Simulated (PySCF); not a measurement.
## Electronic structure of CH$_{2}$F$_{2}$ (methylene fluoride) in real space

```xyz
5

F    -1.0726   -0.7454   -0.0711
C     0.0015    0.0700    0.0009
F     1.1224   -0.6756   -0.1037
H     0.0001    0.5746    0.9810
H    -0.0334    0.7796   -0.8421
```

Geometry: PBE0-D3(BJ)/ma-def2-SVP.

Theory: DFT single point, gas phase, functional M06-2X (PySCF 2.14.0, density-fitted response routines).

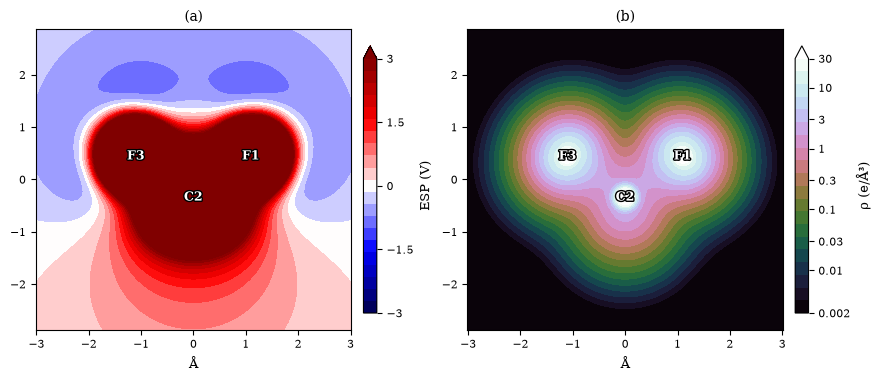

Figure 1. (a) molecular electrostatic potential; (b) total electron density on the plane of atoms F1, C2 and F3.

> Describe what can be read from this map.

The plane passes through F and C nuclei. C–F (1.35 Å): the density is about 2.3 e/Å³ at the midpoint, with its minimum of 1.8 e/Å³ about 0.5 Å from C. Outside the dense part of the molecule the potential is most negative (−0.9 V) near F1 and F3.

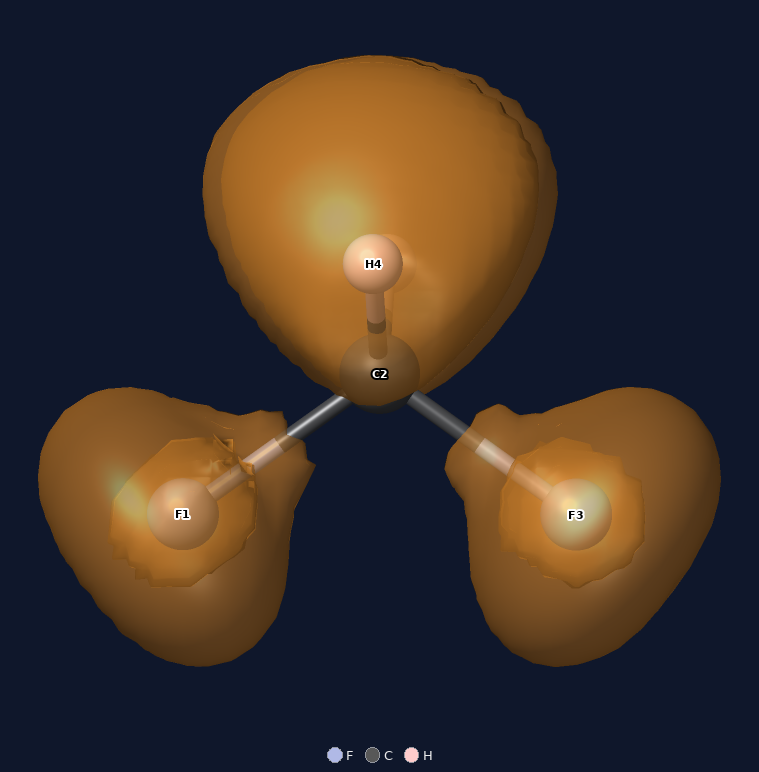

Figure 2. Isosurface of the ELF at 0.75 (orange), seen across its widest extent. Only the valence region is drawn (cores and ρ < 0.01 e/Å³ removed).

> Where are the electrons localised?

At this value the surface marks out two regions around hydrogen nuclei and two regions on F in which the atom's valence shell and bonds are merged. Profiles from the grid: C–F (1.35 Å): the ELF peaks at about 0.85 between the atoms; a shared but strongly polarised pair. C–H (1.10 Å): the ELF climbs to about 1 towards the hydrogen, as it does in any bond to H: an ordinary covalent bond to hydrogen.

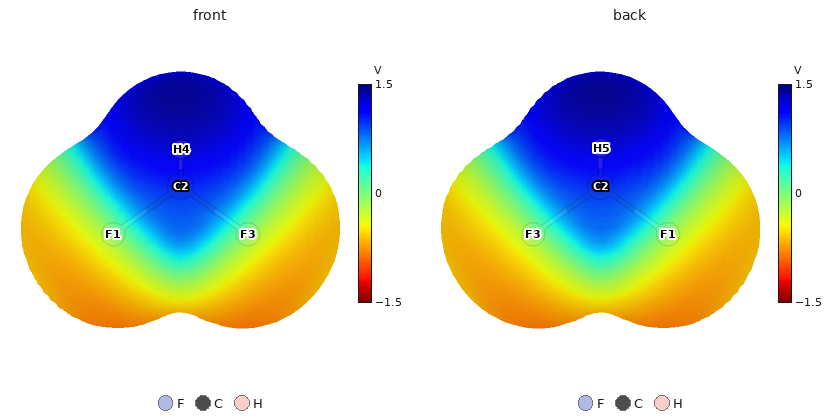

Figure 3. The molecular electrostatic potential painted on the density surface at 0.002 e/bohr³, seen across its widest extent and from behind; the colour scale runs from red (negative) to blue (positive).

> Which sites attract a positive test charge, and which a negative one?

A positive charge is drawn to the negative regions and a negative charge to the positive ones. The most negative region (about −0.8 V) lies over F1 and F3, the most positive (about +1.4 V) over H4 and H5.

> What dipole moment does the calculation give?

Its dipole moment is 1.97 D.

The PySCF run behind this (5 atoms in its input) took 3.8 s of wall time on one thread of Arm Neoverse V2, with a peak memory of 0.47 GiB. The host was shared with other jobs, which can slow a run.
